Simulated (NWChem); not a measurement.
**GW calculation of PF3 (part 1 of 3)**

System: PF3, SMILES FP(F)F.
Method: G0W0 (OLYP)/pc-0, RKS (NWChem 7.3.0).

The geometry comes from this level: GFN2-xTB.

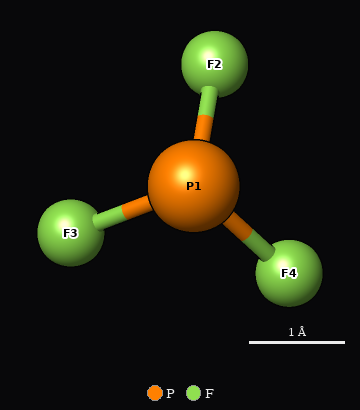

Fig. 1: The input geometry (ball-and-stick view, seen on its broad side; atoms are numbered from 1 in the order of the input). Bond lengths as drawn: F–P 1.60 Å.

The input:
```
start f3p
title "F3P gw"
memory 2200 mb

geometry units angstrom noautosym nocenter noautoz
   P    -0.004630    0.005090    0.642290
   F     1.349610   -0.029560   -0.203150
   F    -0.648490    1.180250   -0.228190
   F    -0.696500   -1.155780   -0.210950
end

basis "ao basis" spherical
   P library pc-0
   F library pc-0
end

basis "ri basis" spherical bse
   P library def2-universal-JKFIT
   F library def2-universal-JKFIT
end

dft
   xc optx lyp
   grid xfine
   convergence rabuck 15
   direct
end

gw
   method analytic
   states alpha occ 5 vir 1
end

task dft gw
```

Machine: 1 thread of AMD EPYC (Zen 3), 24 GiB of memory available, shared host.

Command:
```bash
nwchem f3p.nw > f3p.out
```

The program's output:
```
Northwest Computational Chemistry Package (NWChem) 7.3.0
             --------------------------------------------------------

           Job information
           ---------------

    nwchem branch   = 7.3.0
    use scalapack   = T
    input           = f3p.nw
    prefix          = f3p.
    data base       = ./f3p.db
    status          = startup
    nproc           =        1

           Memory information
           ------------------

    heap     =     72089594 doubles =      550.0 Mbytes
    stack    =     72089599 doubles =      550.0 Mbytes
    global   =    144179200 doubles =     1100.0 Mbytes (distinct from heap & stack)
    total    =    288358393 doubles =     2200.0 Mbytes
    verify   = yes
    hardfail = no

           Directory information
           ---------------------

  0 permanent = .
  0 scratch   = .

                                NWChem Input Module
                                -------------------

                                      F3P gw
                                      ------

 Scaling coordinates for geometry "geometry" by  1.889725989
 (inverse scale =  0.529177249)

                             Geometry "geometry" -> ""
                             -------------------------

 Output coordinates in angstroms (scale by  1.889725989 to convert to a.u.)

  No.       Tag          Charge          X              Y              Z
 ---- ---------------- ---------- -------------- -------------- --------------
    1 P                   15.0000    -0.00463000     0.00509000     0.64229000
    2 F                    9.0000     1.34961000    -0.02956000    -0.20315000
    3 F                    9.0000    -0.64849000     1.18025000    -0.22819000
    4 F                    9.0000    -0.69650000    -1.15578000    -0.21095000

      Atomic Mass
      -----------

      P                 30.973760
      F                 18.998400

 Effective nuclear repulsion energy (a.u.)     189.1903119227

            Nuclear Dipole moment (a.u.)
            ----------------------------
        X                 Y               Z
 ---------------- ---------------- ----------------
    -0.0526666633     0.0577122317     7.2825126312

            XYZ format geometry
            -------------------
     4
 geometry
 P                    -0.00463000     0.00509000     0.64229000
 F                     1.34961000    -0.02956000    -0.20315000
 F                    -0.64849000     1.18025000    -0.22819000
 F                    -0.69650000    -1.15578000    -0.21095000

 ==============================================================================
                                internuclear distances
 ------------------------------------------------------------------------------
       center one      |      center two      | atomic units |  angstroms
 ------------------------------------------------------------------------------
    2 F                |   1 P                |     3.01761  |     1.59685
    3 F                |   1 P                |     3.01960  |     1.59790
    4 F                |   1 P                |     3.02021  |     1.59822
 ------------------------------------------------------------------------------
                         number of included internuclear distances:          3
 ==============================================================================

 ==============================================================================
                                 internuclear angles
 ------------------------------------------------------------------------------
        center 1       |       center 2       |       center 3       |  degrees
 ------------------------------------------------------------------------------
    2 F                |   1 P                |   3 F                |    93.97
    2 F                |   1 P                |   4 F                |    93.94
    3 F                |   1 P                |   4 F                |    93.95
 ------------------------------------------------------------------------------
                            number of included internuclear angles:          3
 ==============================================================================

 **** WARNING Zero Coefficient **** on atom "               P"
 angular momentum value: 0  standard basis set name: "pc-0"
 input line that generated warning:
   213:       0.899080E+04           0.482060E-02           0.000000E+00           0.000000E+00

 **** WARNING Zero Coefficient **** on atom "               P"
 angular momentum value: 0  standard basis set name: "pc-0"
 input line that generated warning:
   213:       0.899080E+04           0.482060E-02           0.000000E+00           0.000000E+00

 **** WARNING Zero Coefficient **** on atom "               P"
 angular momentum value: 0  standard basis set name: "pc-0"
 input line that generated warning:
   214:       0.135240E+04           0.363920E-01           0.289000E-02           0.000000E+00

 **** WARNING Zero Coefficient **** on atom "               P"
 angular momentum value: 0  standard basis set name: "pc-0"
 input line that generated warning:
   218:       0.518810E+01           0.000000E+00          -0.701800E+00           0.125340E+00

 **** WARNING Zero Coefficient **** on atom "               P"
 angular momentum value: 0  standard basis set name: "pc-0"
 input line that generated warning:
   219:       0.187780E+01           0.000000E+00           0.000000E+00           0.224270E+00

 **** WARNING Zero Coefficient **** on atom "               P"
 angular momentum value: 0  standard basis set name: "pc-0"
 input line that generated warning:
   219:       0.187780E+01           0.000000E+00           0.000000E+00           0.224270E+00

 **** WARNING Zero Coefficient **** on atom "               P"
 angular momentum value: 1  standard basis set name: "pc-0"
 input line that generated warning:
   223:       0.111640E+03           0.286630E-01           0.000000E+00

 **** WARNING Zero Coefficient **** on atom "               P"
 angular momentum value: 1  standard basis set name: "pc-0"
 input line that generated warning:
   227:       0.549430E+00           0.000000E+00           0.416130E+00

 **** WARNING Zero Coefficient **** on atom "               F"
 angular momentum value: 0  standard basis set name: "pc-0"
 input line that generated warning:
   107:       0.103510E+04           0.193510E-01           0.000000E+00

 **** WARNING Zero Coefficient **** on atom "               F"
 angular momentum value: 0  standard basis set name: "pc-0"
 input line that generated warning:
   110:       0.939210E+01           0.000000E+00           0.516810E+00

                      Basis "ao basis" -> "" (spherical)
                      -----
  [basis functions not shown]

 Summary of "ao basis" -> "" (spherical)
 ------------------------------------------------------------------------------
       Tag                 Description            Shells   Functions and Types
 ---------------- ------------------------------  ------  ---------------------
 P                            pc-0                   7       13   4s3p
 F                            pc-0                   5        9   3s2p

                      Basis "ri basis" -> "" (spherical)
                      -----
  [basis functions not shown]

 Summary of "ri basis" -> "" (spherical)
 ------------------------------------------------------------------------------
       Tag                 Description            Shells   Functions and Types
 ---------------- ------------------------------  ------  ---------------------
 P                    def2-universal-JKFIT          38      128   13s11p9d4f1g
 F                    def2-universal-JKFIT          25       77   10s8p4d2f1g

                                 NWChem GW Module
                                 ----------------

                                      F3P gw

                                 NWChem DFT Module
                                 -----------------

                                      F3P gw

 Summary of "ao basis" -> "ao basis" (spherical)
 ------------------------------------------------------------------------------
       Tag                 Description            Shells   Functions and Types
 ---------------- ------------------------------  ------  ---------------------
 P                            pc-0                   7       13   4s3p
 F                            pc-0                   5        9   3s2p

  Caching 1-el integrals

            General Information
            -------------------
          SCF calculation type: DFT
          Wavefunction type:  closed shell.
          No. of atoms     :     4
          No. of electrons :    42
           Alpha electrons :    21
            Beta electrons :    21
          Charge           :     0
          Spin multiplicity:     1
          Use of symmetry is: off; symmetry adaption is: off
          Maximum number of iterations:  50
          This is a Direct SCF calculation.
          AO basis - number of functions:    40
                     number of shells:    22
          Convergence on energy requested:  1.00D-06
          Convergence on density requested:  1.00D-05
          Convergence on gradient requested:  5.00D-04

              XC Information
              --------------
                        Slater Exchange Functional  1.052 local
                      OPTX     Exchange Functional  1.432 non-local
              Lee-Yang-Parr Correlation Functional  1.000

             Grid Information
             ----------------
          Grid used for XC integration:  xfine
          Radial quadrature: Mura-Knowles
          Angular quadrature: Lebedev.
          Tag              B.-S. Rad. Rad. Pts. Rad. Cut. Ang. Pts.
          ---              ---------- --------- --------- ---------
          P                   1.00      125           5.0      1454
          F                   0.50      100           6.0      1454
          Grid pruning is: on
          Number of quadrature shells:   425
          Spatial weights used:  Erf1

          Convergence Information
          -----------------------
          Convergence aids based upon iterative change in
          total energy or number of iterations.
          Levelshifting, if invoked, occurs when the
          HOMO/LUMO gap drops below (HL_TOL):  1.00D-02
          DIIS, if invoked, will attempt to extrapolate
          using up to (NFOCK): 10 stored Fock matrices.

                    Damping( 0%)  Levelshifting(0.5)       DIIS
                  --------------- ------------------- ---------------
          dE  on:    start            ASAP                start
          dE off:    2 iters         50 iters            50 iters

          Smearing applied:  0.10D-02 (hartree)

      Screening Tolerance Information
      -------------------------------
          Density screening/tol_rho:  1.00D-10
          AO Gaussian exp screening on grid/accAOfunc:  14
          CD Gaussian exp screening on grid/accCDfunc:  20
          XC Gaussian exp screening on grid/accXCfunc:  20
          Schwarz screening/accCoul:  1.00D-08

      Superposition of Atomic Density Guess
      -------------------------------------

 Sum of atomic energies:        -637.62918470

      Non-variational initial energy
      ------------------------------

 Total energy =    -638.071049
 1-e energy   =   -1265.672651
 2-e energy   =     438.411290
 HOMO         =      -0.311788
 LUMO         =       0.141390

   Time after variat. SCF:      0.1
   Time prior to 1st pass:      0.1

 Grid_pts file          = ./f3p.gridpts.0
 Record size in doubles =  12289        No. of grid_pts per rec  =   3070
 Max. records in memory =    223        Max. recs in file   = *********

 Grid integrated density:      41.999998176549
 Requested integration accuracy:   0.10E-07
 sigma=  0.99D-04 eFermi= -0.14754 T*S=  0.00E+00 nel(1)=   42.00 nel(

           Memory utilization after 1st SCF pass:
           Heap Space remaining (MW):       35.79            35792450
          Stack Space remaining (MW):       72.09            72089164

   convergence    iter        energy       DeltaE   RMS-Dens  Diis-err    time
 ---------------- ----- ----------------- --------- --------- ---------  ------
 d= 0,ls=0.0,diis     1   -639.5481992077 -8.29D+02  3.67D-02  9.94D-01     0.6
 Grid integrated density:      41.999998328267
 Requested integration accuracy:   0.10E-07
 sigma=  0.20D-03 eFermi= -0.04455 T*S=  0.00E+00 nel(1)=   42.00 nel(
 d= 0,ls=0.0,diis     2   -639.4532996081  9.49D-02  1.99D-02  2.01D+00     0.9
 Grid integrated density:      41.999998227755
 Requested integration accuracy:   0.10E-07
 sigma=  0.25D-05 eFermi= -0.02521 T*S=  0.00E+00 nel(1)=   42.00 nel(
 d= 0,ls=0.0,diis     3   -639.6667348418 -2.13D-01  1.87D-03  2.55D-02     1.2
 Grid integrated density:      41.999998230446
 Requested integration accuracy:   0.10E-07
 sigma=  0.88D-07 eFermi= -0.02981 T*S=  0.00E+00 nel(1)=   42.00 nel(
 d= 0,ls=0.0,diis     4   -639.6683022394 -1.57D-03  5.84D-04  8.79D-04     1.5
 d= 0,ls=0.0,diis     5   -639.6684004576 -9.82D-05  1.49D-04  2.81D-05     1.9
 d= 0,ls=0.0,diis     6   -639.6684006688 -2.11D-07  7.35D-05  2.57D-05     2.2
 d= 0,ls=0.0,diis     7   -639.6684030584 -2.39D-06  2.00D-06  1.24D-08     2.5
 d= 0,ls=0.0,diis     8   -639.6684030599 -1.55D-09  1.92D-07  2.88D-11     2.9

         Total DFT energy =     -639.668403059921
      One electron energy =    -1264.206516183213
           Coulomb energy =      489.982818604425
    Exchange-Corr. energy =      -54.635017403849
 Nuclear repulsion energy =      189.190311922716

 Numeric. integr. density =       42.000000091277

     Total iterative time =      2.8s

                       DFT Final Molecular Orbital Analysis
                       ------------------------------------

 Vector    1  Occ=2.000000D+00  E=-7.646432D+01
              MO Center= -4.6D-03,  5.1D-03,  6.4D-01, r^2= 4.1D-03
   Bfn.  Coefficient  Atom+Function         Bfn.  Coefficient  Atom+Function
  ----- ------------  ---------------      ----- ------------  ---------------
     1      1.035311  1 P  s                  2     -0.058150  1 P  s

 Vector    2  Occ=2.000000D+00  E=-2.430360D+01
              MO Center=  7.1D-01,  4.8D-02, -2.1D-01, r^2= 1.3D+00
   Bfn.  Coefficient  Atom+Function         Bfn.  Coefficient  Atom+Function
  ----- ------------  ---------------      ----- ------------  ---------------
    15      0.659388  2 F  s                 24      0.344601  3 F  s
    33      0.289604  4 F  s                 14      0.209138  2 F  s
    23      0.109335  3 F  s                 32      0.091899  4 F  s

 Vector    3  Occ=2.000000D+00  E=-2.430304D+01
              MO Center= -4.1D-02,  4.7D-01, -2.2D-01, r^2= 1.6D+00
   Bfn.  Coefficient  Atom+Function         Bfn.  Coefficient  Atom+Function
  ----- ------------  ---------------      ----- ------------  ---------------
    24      0.590455  3 F  s                 15     -0.442940  2 F  s
    33      0.305174  4 F  s                 23      0.187230  3 F  s
    14     -0.140404  2 F  s                 32      0.096782  4 F  s

 Vector    4  Occ=2.000000D+00  E=-2.430281D+01
              MO Center= -6.6D-01, -5.2D-01, -2.2D-01, r^2= 1.1D+00
   Bfn.  Coefficient  Atom+Function         Bfn.  Coefficient  Atom+Function
  ----- ------------  ---------------      ----- ------------  ---------------
    33      0.678824  4 F  s                 24     -0.412814  3 F  s
    32      0.215230  4 F  s                 23     -0.130870  3 F  s
    15     -0.082535  2 F  s                 14     -0.026156  2 F  s

 Vector    5  Occ=2.000000D+00  E=-6.524790D+00
              MO Center= -4.6D-03,  5.0D-03,  6.3D-01, r^2= 9.0D-02
   Bfn.  Coefficient  Atom+Function         Bfn.  Coefficient  Atom+Function
  ----- ------------  ---------------      ----- ------------  ---------------
     3      0.983918  1 P  s                  1     -0.276698  1 P  s
     2     -0.053177  1 P  s                  4      0.029687  1 P  s
     7     -0.025567  1 P  pz

 Vector    6  Occ=2.000000D+00  E=-4.730090D+00
              MO Center= -4.7D-03,  5.1D-03,  6.4D-01, r^2= 8.3D-02
   Bfn.  Coefficient  Atom+Function         Bfn.  Coefficient  Atom+Function
  ----- ------------  ---------------      ----- ------------  ---------------
     5      0.961670  1 P  px                 6     -0.147476  1 P  py
     8      0.075652  1 P  px

 Vector    7  Occ=2.000000D+00  E=-4.730078D+00
              MO Center= -4.6D-03,  5.1D-03,  6.4D-01, r^2= 8.3D-02
   Bfn.  Coefficient  Atom+Function         Bfn.  Coefficient  Atom+Function
  ----- ------------  ---------------      ----- ------------  ---------------
     6      0.961678  1 P  py                 5      0.147533  1 P  px
     9      0.075645  1 P  py

 Vector    8  Occ=2.000000D+00  E=-4.720943D+00
              MO Center= -4.7D-03,  5.2D-03,  6.5D-01, r^2= 8.3D-02
   Bfn.  Coefficient  Atom+Function         Bfn.  Coefficient  Atom+Function
  ----- ------------  ---------------      ----- ------------  ---------------
     7      0.972744  1 P  pz                10      0.075954  1 P  pz
     3      0.027611  1 P  s
```

Time and hardware: the NWChem run behind this (4 atoms in its input) took 4.2 s of wall time on one thread of AMD EPYC 7B13 (Zen 3). The machine was shared with other jobs, which can slow a run.
